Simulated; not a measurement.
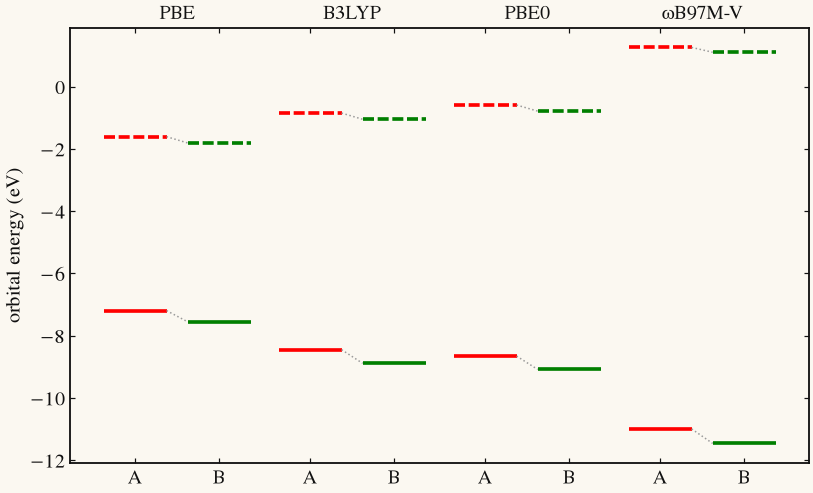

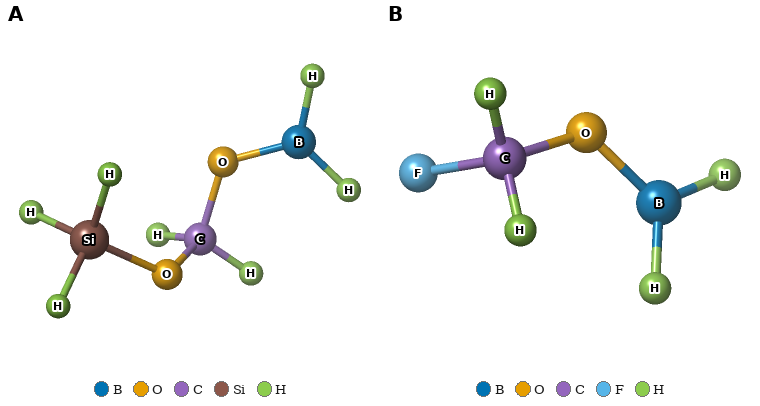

One change: A, CH₇BO₂Si (SMILES BOCO[SiH3]), becomes B, CH₄BFO (SMILES BOCF). SiH₃O (bound through O) on C is replaced by F. HOMO (solid) and LUMO (dashed) computed in def2-TZVPP at PBE0-D4/def2-TZVP geometries, both minima by their frequencies, gas phase. Empty levels above zero depend strongly on the basis.

What does the change do to HOMO and LUMO?

Answer. PBE: the HOMO falls by 0.36 eV, the LUMO falls by 0.20 eV, and the separation goes from 5.59 to 5.74 eV. B3LYP: the HOMO falls by 0.44 eV, the LUMO falls by 0.20 eV, and the separation goes from 7.60 to 7.84 eV. PBE0: the HOMO falls by 0.43 eV, the LUMO falls by 0.19 eV, and the separation goes from 8.07 to 8.30 eV. ωB97M-V: the HOMO falls by 0.47 eV, the LUMO falls by 0.16 eV, and the separation goes from 12.26 to 12.57 eV.

Do the functionals agree on the effect?

Answer. They agree on the direction for both levels; the HOMO shift lies between −0.47 and −0.36 eV and the LUMO shift between −0.20 and −0.16 eV, while the separations themselves differ by up to 6.8 eV between functionals.

Known limits of this run: one conformer of each flexible molecule.
